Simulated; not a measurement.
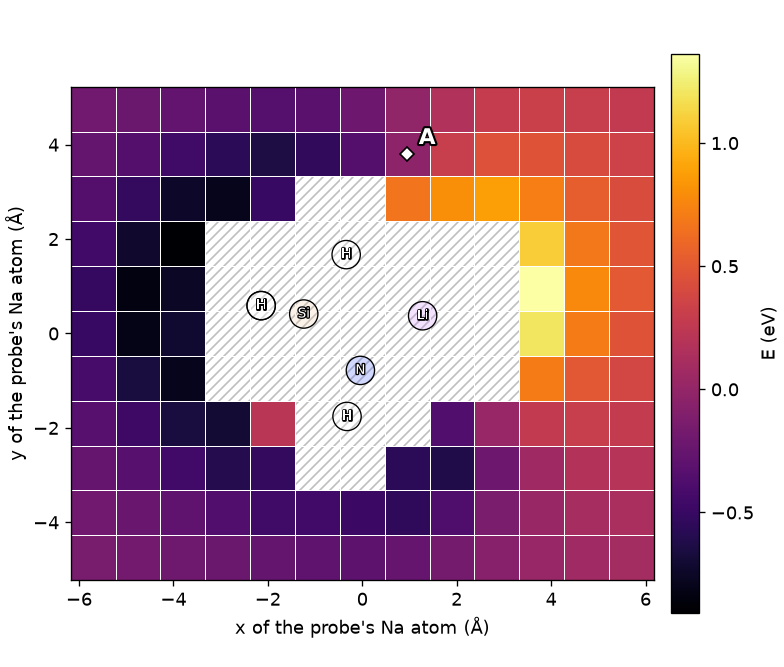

H₄LiNSi (SMILES [Li][NH][SiH3]) with the probe Na+. 
- The probe is moved over the molecule's main plane.
- Coordinates scanned: (1) x of the probe's Na atom; (2) y of the probe's Na atom.
- Nothing is relaxed (molecule and probe rigid).
- The scan uses a 13 × 11 grid. At 35 points there is no value (left out of the scan, as a rule where atoms come close).
- Points are written as (first, second).
- All energies are given in eV relative to molecule and probe far apart, each relaxed in its own basis (no counterpoise correction).
- Energies and slopes of some neighbouring points disagree (a jump in structure or state, or too coarse a mesh).
- Computed with an electronic-structure code, RKS PBE0-D4/def2-SVP.

Drawn: one coloured cell a grid point, labelled circles for the molecule's atoms, projected on the plane, hatched blanks where no value was computed, the point A.

Question: Is A at rest? If not, where is it pushed?

Answer: A, at (0.95 Å, 3.80 Å), is not a stationary point. The computed force is 0.41 eV/Å in the plane, pointing left in the picture (components −0.38 and 0.14 eV/Å).

Time and hardware: the run behind this (8 atoms in its input) took 6.2 min of wall time on one thread of Arm Neoverse V2. The command was `dft run input.yaml --threads 1 --pin off --max-ram 2560MiB --backend cpu --events-out ev --progress --plain --runs-dir out`. The host was shared with other jobs. The program was a development build.
